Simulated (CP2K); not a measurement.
```yaml
crystal:
  lattice:
    - [2.93352, 0.00000, 0.00000]
    - [-1.46676, 2.54050, 0.00000]
    - [0.00000, 0.00000, 23.80000]
  atoms:
    - { symbol: Hf, position: [0.00000, 0.00000, 0.29412] }
```

Method: Kohn-Sham DFT of a periodic cell, PBE, GTH-PBE with UZH-TZVP basis in CP2K.

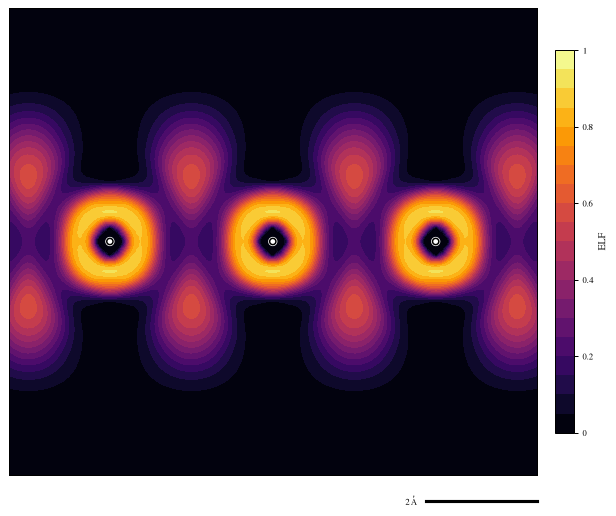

Hf. ELF on the (11̄0) plane of the calculation cell, a cut from vacuum to vacuum. Circles mark the nuclei in the plane (Hf).

In a pseudopotential calculation such maps are meaningful between the atoms, not at the nuclei.

What do the fields say about this system?

Answer. Atoms in the plane: Hf. Hf–Hf (2.93 Å): the ELF is about 0.20 at the midpoint; no localised pair shows between them. The features right at Hf lie inside the core regions, where the map follows smoothed inner orbitals and isn't to be read closely.

The CP2K run behind this took 16 s of wall time on 2 threads of Arm Neoverse V2. Launch command: `OMP_NUM_THREADS=2 cp2k.psmp -i hf_workfunction.inp -o hf_workfunction.out`. The host was shared with other jobs.
